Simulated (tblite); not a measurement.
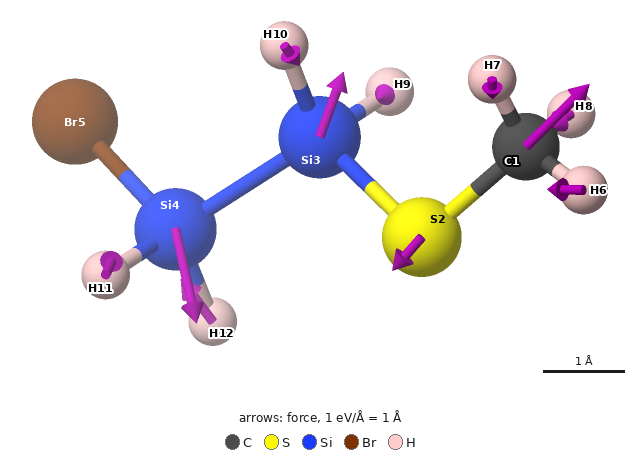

Starting geometry of CH₇BrSSi₂ with the computed forces as purple arrows. A ball-and-stick model, seen at a tilt.

Method: GFN2-xTB geometry optimisation, gas phase (tblite). 

**Is this structure relaxed? If not, where do the atoms go?**

It isn't relaxed: the largest force vector, on Si4, is 1.28 eV/Å. The final displacements follow the starting forces only in part (cosine between the two patterns 0.42). Over 33 geometry steps the energy falls by 0.158 eV. The largest moves after the best rigid fit, 0.15 Å, are those of Si4 and Br5. By element the largest moves are Br 0.15 Å, Si 0.14 Å, H 0.09 Å, S 0.06 Å, C 0.06 Å. Among the contacts that change: Si4–H12 1.499 → 1.460 Å, Si4–H11 1.494 → 1.460 Å, Si3–H10 1.489 → 1.465 Å, C1–S2 1.789 → 1.811 Å. Bond angles that change, for instance: S2–Si3–Si4 113.0° → 105.0°, Si3–Si4–H11 111.2° → 117.4°, Si3–Si4–Br5 110.8° → 104.7°. Cost: 0.24 s on 1 thread of Arm Neoverse V1 (shared host).
